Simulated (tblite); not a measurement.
## Geometry relaxation, with input and output: C₄H₁₄NSi₂ (charge +1) (part 1 of 2)

The run: geometry relaxation of C₄H₁₄NSi₂, charge +1. Method and program: GFN2-xTB geometry optimisation, gas phase (tblite 0.8.0).

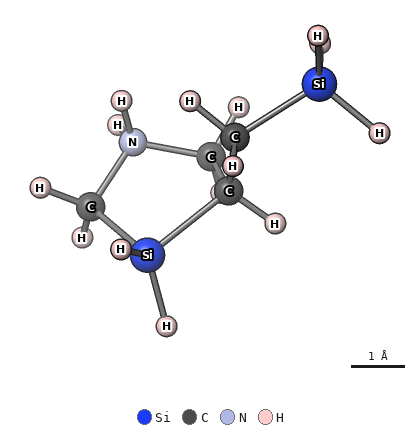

**Figure 1.** The starting structure (ball-and-stick view, seen at a tilt). Bond lengths as drawn: C–C 1.53 to 1.56 Å, C–H 1.08 to 1.11 Å, C–N 1.51 to 1.52 Å, C–Si 1.89 to 1.98 Å, H–N 1.04 Å and H–Si 1.47 to 1.49 Å.

Input file:
```
{"job": {"xc": "GFN2-xTB", "basis": "xTB", "kind": "relax"}, "charge": 1, "multiplicity": 1}
Si     3.012000     0.034400     0.364500
C      1.253000    -0.084300     1.065300
C      0.210000    -0.749600     0.159000
C     -0.288900     0.163500    -1.006900
N     -1.311800     1.103100    -0.422100
C     -2.375400     0.360000     0.365400
Si    -1.482500    -1.120800     1.115900
H      2.887300     0.876200    -0.852200
H      3.901200     0.683600     1.351300
H      3.456400    -1.319600    -0.010200
H      1.344400    -0.674800     1.998100
H      0.933000     0.912200     1.378400
H      0.567000    -1.697900    -0.228700
H      0.502300     0.757500    -1.462600
H     -0.803000    -0.411000    -1.777100
H     -0.842900     1.799500     0.183400
H     -1.750400     1.652400    -1.182700
H     -3.142700     0.051900    -0.345500
H     -2.773800     1.066400     1.107100
H     -1.257200    -0.985100     2.584500
H     -2.046900    -2.400700     0.642300
```

The first line tells a small driver script what to run in tblite; the rest is the geometry in Å.

Command:
```bash
OMP_NUM_THREADS=1 python <driver script> task.json out
```

The program's output:
```
step      E/eV     max force
  0    -589.08094    1.824
  1    -589.19698    0.779
  2    -589.24140    0.414
  3    -589.25634    0.312
  4    -589.27026    0.232
  5    -589.27800    0.203
  6    -589.28350    0.173
  7    -589.28780    0.174
  8    -589.29194    0.150
  9    -589.29448    0.111
 10    -589.29582    0.075
 11    -589.29684    0.072
 12    -589.29820    0.087
 13    -589.30008    0.119
 14    -589.30208    0.099
 15    -589.30368    0.078
 16    -589.30491    0.078
 17    -589.30603    0.073
 18    -589.30704    0.071
 19    -589.30787    0.060
 20    -589.30864    0.057
 21    -589.30953    0.078
 22    -589.31061    0.085
 23    -589.31170    0.060
 24    -589.31260    0.068
 25    -589.31338    0.080
 26    -589.31426    0.072
 27    -589.31523    0.070
 28    -589.31604    0.056
 29    -589.31660    0.052
 30    -589.31701    0.044
 31    -589.31741    0.044
 32    -589.31782    0.047
 33    -589.31819    0.041
 34    -589.31848    0.035
 35    -589.31848    0.035
 36    -589.31861    0.028
 37    -589.31890    0.024
 38    -589.31897    0.024
 39    -589.31916    0.027
 40    -589.31927    0.026
 41    -589.31944    0.040
 42    -589.31960    0.042
 43    -589.31976    0.027
 44    -589.31988    0.022
 45    -589.32000    0.024
 46    -589.32013    0.035
 47    -589.32026    0.031
 48    -589.32038    0.021
 49    -589.32051    0.026
 50    -589.32065    0.026
 51    -589.32080    0.029
 52    -589.32095    0.029
 53    -589.32111    0.026
 54    -589.32129    0.028
 55    -589.32150    0.030
 56    -589.32169    0.028
 57    -589.32183    0.031
 58    -589.32195    0.030
 59    -589.32207    0.026
 60    -589.32220    0.028
 61    -589.32232    0.026
 62    -589.32246    0.029
 63    -589.32262    0.043
 64    -589.32281    0.048
 65    -589.32299    0.032
 66    -589.32312    0.022
 67    -589.32325    0.027
 68    -589.32341    0.037
 69    -589.32358    0.037
 70    -589.32373    0.028
 71    -589.32384    0.021
 72    -589.32392    0.019
 73    -589.32399    0.017
 74    -589.32404    0.014
 75    -589.32409    0.014
 76    -589.32413    0.018
 77    -589.32420    0.020
 78    -589.32428    0.019
 79    -589.32436    0.017
 80    -589.32444    0.018
 81    -589.32452    0.027
 82    -589.32461    0.026
 83    -589.32470    0.021
 84    -589.32477    0.017
 85    -589.32485    0.021
 86    -589.32495    0.032
 87    -589.32506    0.032
 88    -589.32518    0.027
 89    -589.32529    0.023
 90    -589.32541    0.032
 91    -589.32557    0.037
 92    -589.32578    0.036
 93    -589.32598    0.031
 94    -589.32617    0.031
 95    -589.32635    0.037
 96    -589.32657    0.039
 97    -589.32683    0.040
 98    -589.32705    0.035
 99    -589.32721    0.030
100    -589.32729    0.044
101    -589.32747    0.039
102    -589.32766    0.029
103    -589.32802    0.027
104    -589.32817    0.029
105    -589.32838    0.032
106    -589.32856    0.030
107    -589.32875    0.027
108    -589.32892    0.031
109    -589.32907    0.032
110    -589.32924    0.031
111    -589.32942    0.027
112    -589.32964    0.032
113    -589.32988    0.039
114    -589.33014    0.037
115    -589.33034    0.029
116    -589.33053    0.031
117    -589.33070    0.034
118    -589.33088    0.029
119    -589.33106    0.030
120    -589.33122    0.021
121    -589.33131    0.024
122    -589.33141    0.019
123    -589.33149    0.017
124    -589.33156    0.016
125    -589.33162    0.020
126    -589.33167    0.023
127    -589.33171    0.016
128    -589.33176    0.016
129    -589.33180    0.014
130    -589.33184    0.017
131    -589.33186    0.013
132    -589.33189    0.013
133    -589.33191    0.011
134    -589.33194    0.014
135    -589.33196    0.015
136    -589.33198    0.011
137    -589.33199    0.009
138    -589.33201    0.009
139    -589.33202    0.007
140    -589.33204    0.009
141    -589.33205    0.008
142    -589.33207    0.010
143    -589.33209    0.010
144    -589.33211    0.010
145    -589.33213    0.012
146    -589.33216    0.011
147    -589.33219    0.013
148    -589.33221    0.013
149    -589.33223    0.011
150    -589.33226    0.015
151    -589.33229    0.015
152    -589.33233    0.013
153    -589.33236    0.010
154    -589.33239    0.010
155    -589.33242    0.011
156    -589.33245    0.010
157    -589.33247    0.009
158    -589.33248    0.009
159    -589.33250    0.009
160    -589.33251    0.008
161    -589.33253    0.007
162    -589.33254    0.006
163    -589.33255    0.008
164    -589.33256    0.008
165    -589.33257    0.008
166    -589.33259    0.010
167    -589.33262    0.010
168    -589.33265    0.013
169    -589.33269    0.013
170    -589.33273    0.010
171    -589.33275    0.011
172    -589.33277    0.012
173    -589.33280    0.014
174    -589.33285    0.016
175    -589.33290    0.013
176    -589.33293    0.010
177    -589.33295    0.009
178    -589.33297    0.011
179    -589.33299    0.011
180    -589.33300    0.006
181    -589.33301    0.006
182    -589.33301    0.005
183    -589.33302    0.007
184    -589.33303    0.008
185    -589.33303    0.005
186    -589.33303    0.004
```

Trajectory as extended XYZ (Å, eV, eV/Å), 12 frames, from step=0 to step=186:
```
21
Properties=species:S:1:pos:R:3:forces:R:3 step=0 energy=-589.08094
Si    3.0120    0.0344    0.3645    0.7680   0.0760  -0.4160
C     1.2530   -0.0843    1.0653   -0.1340  -0.3240   0.4190
C     0.2100   -0.7496    0.1590   -1.3320   0.5270  -0.0300
C    -0.2889    0.1635   -1.0069    0.0580  -0.2040   0.9460
N    -1.3118    1.1031   -0.4221   -0.3100   0.2480  -0.2070
C    -2.3754    0.3600    0.3654    0.3200   1.2640  -0.5520
Si   -1.4825   -1.1208    1.1159    1.1810  -1.1700   0.7500
H     2.8873    0.8762   -0.8522    0.0700  -0.1120   0.1730
H     3.9012    0.6836    1.3513   -0.3120  -0.1720  -0.2450
H     3.4564   -1.3196   -0.0102   -0.1220   0.2520   0.0850
H     1.3444   -0.6748    1.9981   -0.2140   0.2400  -0.4430
H     0.9330    0.9122    1.3784   -0.1690  -0.0820   0.0030
H     0.5670   -1.6979   -0.2287    0.3210   0.1540  -0.1680
H     0.5023    0.7575   -1.4626    0.0820  -0.0710   0.0610
H    -0.8030   -0.4110   -1.7771    0.1170  -0.1340   0.0530
H    -0.8429    1.7995    0.1834   -0.0490  -0.4760  -0.0700
H    -1.7504    1.6524   -1.1827    0.1380  -0.1960   0.2530
H    -3.1427    0.0519   -0.3455   -0.0590   0.1730   0.2350
H    -2.7738    1.0664    1.1071   -0.1460  -0.3570  -0.3910
H    -1.2572   -0.9851    2.5845   -0.2250  -0.0160  -0.6190
H    -2.0469   -2.4007    0.6423    0.0190   0.3790   0.1640
21
Properties=species:S:1:pos:R:3:forces:R:3 step=16 energy=-589.30491
Si    2.9963    0.0541    0.3106    0.0700   0.0100  -0.0320
C     1.2321   -0.0710    1.0636   -0.0080   0.0110   0.0070
C     0.1817   -0.7470    0.1715   -0.0310  -0.0030   0.0110
C    -0.2870    0.1546   -0.9673    0.0090   0.0100  -0.0330
N    -1.2953    1.1049   -0.4144    0.0470   0.0160  -0.0190
C    -2.3380    0.3694    0.3441    0.0160   0.0360  -0.0390
Si   -1.4379   -1.1646    1.1356    0.0140  -0.0250   0.0060
H     2.9240    0.8812   -0.9009   -0.0390   0.0170   0.0070
H     3.8329    0.6794    1.3233    0.0130   0.0240  -0.0040
H     3.3995   -1.3033   -0.0367   -0.0180  -0.0140  -0.0100
H     1.3343   -0.6579    1.9758   -0.0120  -0.0480   0.0080
H     0.8832    0.9083    1.3965   -0.0330   0.0480  -0.0230
H     0.6426   -1.6306   -0.2714   -0.0540  -0.0170   0.0410
H     0.5332    0.7184   -1.4118    0.0480   0.0250   0.0240
H    -0.7691   -0.4310   -1.7512   -0.0420  -0.0310   0.0200
H    -0.8020    1.7312    0.2299    0.0320  -0.0320   0.0430
H    -1.7010    1.6831   -1.1571    0.0010  -0.0010   0.0060
H    -3.1160    0.0511   -0.3455    0.0010   0.0050  -0.0250
H    -2.7967    1.0419    1.0633   -0.0400  -0.0240   0.0080
H    -1.3197   -0.9758    2.5733    0.0210   0.0080   0.0090
H    -2.1060   -2.3795    0.6957    0.0040  -0.0160  -0.0050
21
Properties=species:S:1:pos:R:3:forces:R:3 step=33 energy=-589.31819
Si    2.9724    0.0741    0.2840    0.0300   0.0030  -0.0070
C     1.2207   -0.0728    1.0706    0.0170   0.0090  -0.0040
C     0.1726   -0.7656    0.1885    0.0060   0.0070  -0.0110
C    -0.2745    0.1377   -0.9574   -0.0260   0.0200   0.0010
N    -1.2519    1.1043   -0.3830    0.0070   0.0140   0.0140
C    -2.3347    0.3644    0.3108    0.0020   0.0110  -0.0250
Si   -1.4561   -1.1644    1.1436    0.0010   0.0140  -0.0120
H     2.8567    0.9221   -0.9137   -0.0150  -0.0260   0.0280
H     3.8346    0.7115    1.2689   -0.0110  -0.0140  -0.0100
H     3.3552   -1.2856   -0.0829    0.0080   0.0340  -0.0120
H     1.3332   -0.6482    1.9892    0.0050  -0.0240  -0.0090
H     0.8614    0.9091    1.3896   -0.0040   0.0090   0.0160
H     0.6250   -1.6612   -0.2361    0.0020  -0.0080   0.0060
H     0.5619    0.6822   -1.3983   -0.0220  -0.0070   0.0040
H    -0.7821   -0.4327   -1.7369    0.0050  -0.0130   0.0110
H    -0.7414    1.6579    0.3138    0.0150   0.0140   0.0120
H    -1.6156    1.7465   -1.0945    0.0000  -0.0230   0.0060
H    -3.0643    0.0486   -0.4316   -0.0080  -0.0270  -0.0030
H    -2.8470    1.0264    1.0043    0.0150  -0.0060  -0.0100
H    -1.3201   -0.9467    2.5765   -0.0200   0.0110   0.0010
H    -2.1150   -2.3904    0.7214   -0.0090   0.0040   0.0050
21
Properties=species:S:1:pos:R:3:forces:R:3 step=50 energy=-589.32065
Si    2.9767    0.0789    0.2810    0.0210   0.0040  -0.0150
C     1.2316   -0.0842    1.0776   -0.0170  -0.0020  -0.0100
C     0.1751   -0.7633    0.1941   -0.0230  -0.0130  -0.0010
C    -0.2769    0.1376   -0.9535    0.0120  -0.0060  -0.0010
N    -1.2509    1.1081   -0.3822    0.0110  -0.0150  -0.0110
C    -2.3363    0.3645    0.3011   -0.0030   0.0050   0.0000
Si   -1.4586   -1.1549    1.1478    0.0040  -0.0050   0.0000
H     2.8352    0.9327   -0.9085    0.0020   0.0020   0.0200
H     3.8397    0.7072    1.2700   -0.0030   0.0050  -0.0100
H     3.3815   -1.2662   -0.1116   -0.0100   0.0100  -0.0030
H     1.3505   -0.6793    1.9831    0.0040  -0.0150  -0.0110
H     0.8750    0.8907    1.4203   -0.0070   0.0100   0.0030
H     0.6228   -1.6611   -0.2320   -0.0150  -0.0030   0.0080
H     0.5553    0.6764   -1.4073    0.0110   0.0100   0.0170
H    -0.7884   -0.4405   -1.7253    0.0000   0.0010   0.0170
H    -0.7419    1.6625    0.3162   -0.0130  -0.0060  -0.0100
H    -1.6135    1.7470   -1.0970    0.0120   0.0000   0.0080
H    -3.0565    0.0379   -0.4462    0.0050   0.0000  -0.0090
H    -2.8595    1.0243    0.9871   -0.0080   0.0130   0.0040
H    -1.3488   -0.9196    2.5806    0.0090   0.0020  -0.0060
H    -2.1212   -2.3816    0.7319    0.0080   0.0020   0.0080
```

Run time: the GFN2-xTB geometry optimisation behind this (21 atoms in its input) needed 1.4 s (wall time) on one thread of Arm Neoverse V1. The host was shared, so the time is rough.
